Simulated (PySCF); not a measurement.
C7H11N

```
atom    x (Å)    y (Å)    z (Å)
   C   2.2324   0.4264  -1.7147
   N   1.2518  -0.2103  -1.2327
   C   1.1481  -0.3461   0.1678
   C   0.5358  -1.6438   0.6875
   C  -0.2170  -0.3847   0.7532
   C  -0.9761   0.4170   1.7381
   C  -1.5419   0.1336   0.3571
   C  -1.6606   1.2311  -0.6654
   H   2.3211   0.5414  -2.8038
   H   3.0276   0.8835  -1.0923
   H   1.9487   0.1030   0.7791
   H   0.2558  -2.3710  -0.0796
   H   0.9623  -2.0606   1.6049
   H  -1.4167  -0.0981   2.5971
   H  -0.6368   1.4379   1.9424
   H  -2.3445  -0.6135   0.3292
   H  -0.8325   1.9496  -0.5672
   H  -1.6168   0.8216  -1.6859
   H  -2.6067   1.7834  -0.5512
```

Geometry: PBE0-D3(BJ)/def2-SVP.

The calculation used CAM-B3LYP/def2-SVPD, SCF density, gas phase (PySCF 2.14.0).

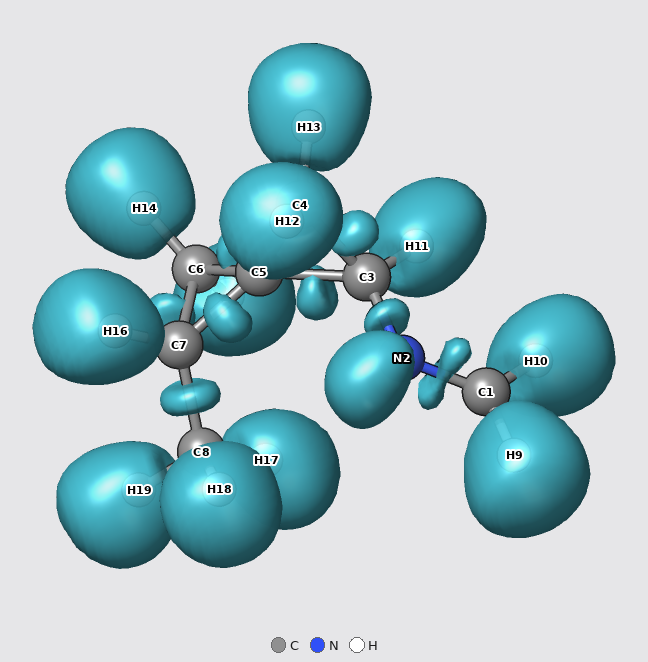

Figure 1. Isosurface of the ELF at 0.85 (cyan), seen at an oblique angle. Core shells and regions of very low density are left out.

What do the ELF domains correspond to?

Answer. At this value the surface marks out seven regions between bonded C–C atoms (shared pairs), two regions between bonded C–N atoms (shared pairs), eleven regions around hydrogen nuclei and one lobe on N, pointing away from the bonds (lone pairs). Profiles from the grid: C–N (1.26 Å): the ELF peaks at about 0.90 between the atoms; a multiple bond. C–C (1.47 Å): the ELF peaks at about 0.90 between the atoms, as expected for localised, covalent bonding.

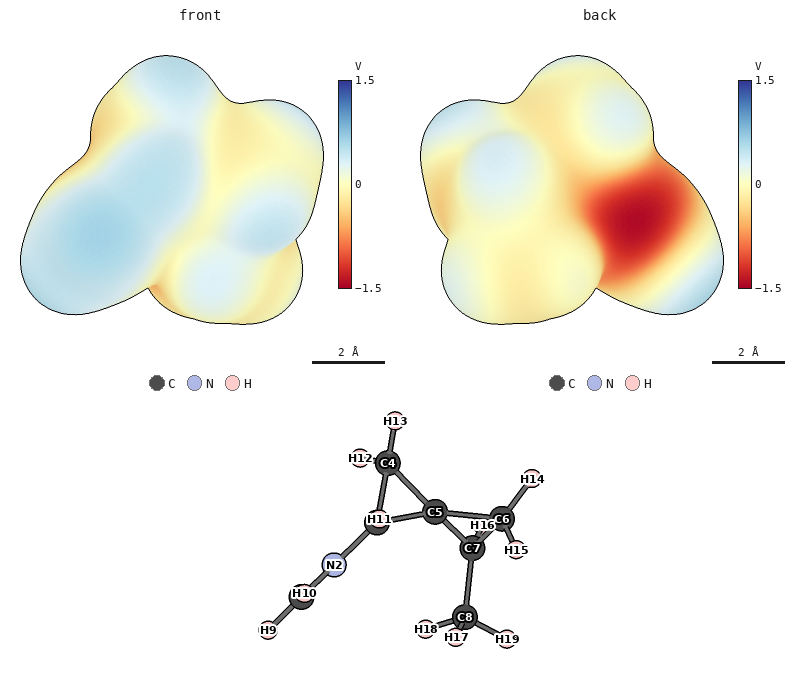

Figure 2. The electrostatic potential painted on the density surface at 0.001 e/bohr³, seen from the front and from behind; red is negative and blue positive. The bare structure is drawn below in the same view.

Describe the electrostatic potential map.

Answer. The most negative region (about −1.4 V) lies over N2, the most positive (about +0.6 V) over H10. N2 is a likely acceptor of a hydrogen bond.

What dipole moment does the calculation give?

Answer. Its dipole moment is 1.21 D.

Time and hardware: the TDDFT CAM-B3LYP/def2-SVPD run behind this (19 atoms in its input) took 2.4 min of wall time on one thread of Arm Neoverse N1, with a peak memory of 1.2 GiB. The host was shared with other jobs.
